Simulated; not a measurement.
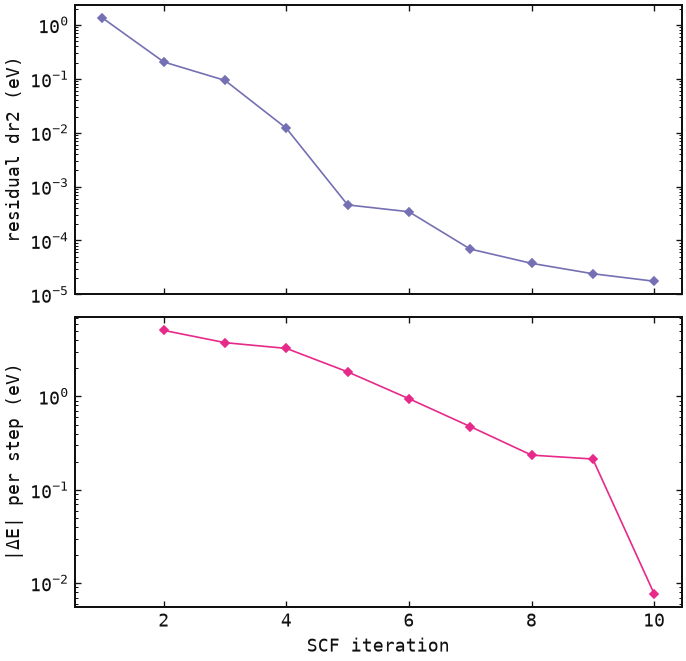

The plot shows the SCF iterations of a calculation: density residual dr2, step-to-step change of the Harris–Foulkes energy.

GdN (2 atoms in the cell), run with an electronic-structure code.

```
crystal:
  lattice:
    - [0.0, 2.4865533676, 2.4865533676]
    - [2.4865533676, 0.0, 2.4865533676]
    - [2.4865533676, 2.4865533676, 0.0]
  atoms:
    - { symbol: Gd, position: [0.5, 0.5, 0.5], spin: 7.0, spin_axis: [0, 0, 1] }
    - { symbol: "N", position: [0.0, 0.0, 0.0] }
basis:
  ecutwfc: 500
  ecutrho_ratio: 4
kpoints:
  mp_grid: { grid: [12, 12, 12] }
hamiltonian:
  xc: r2scan
  pseudopotentials: { kind: paw_fr }
  hubbard: { sites: [{ species: Gd, l: f, u_eff: 3.0 }], double_counting: fll }
scf:
  occupations: { method: gaussian, width: 0.05 }
  mixing: { preconditioner: none }
output:
  forces: true
  stress: true
  write_density: true
  write_potential: true
  elf: true
  volumetric_format: npy
magnetization:
  noncollinear: true
  spin_orbit: true
```

Run as:
```bash
dft run input.yaml --threads 2 --pin off --max-ram 2662MiB --backend cpu --events-out ev --progress --plain --runs-dir out
```

**Was self-consistency reached?**

It did not finish: the time limit cut it off after 10 iterations. The residual is still falling at the last step (down to 1.7 × 10⁻⁵). The program keeps the magnetisation out of the quasi-Newton mixer until iteration 7 and then restarts the mixer with it.

**Read the residual at the first and at the last step drawn.**

It starts near 1 and ends near 2 × 10⁻⁵ eV.
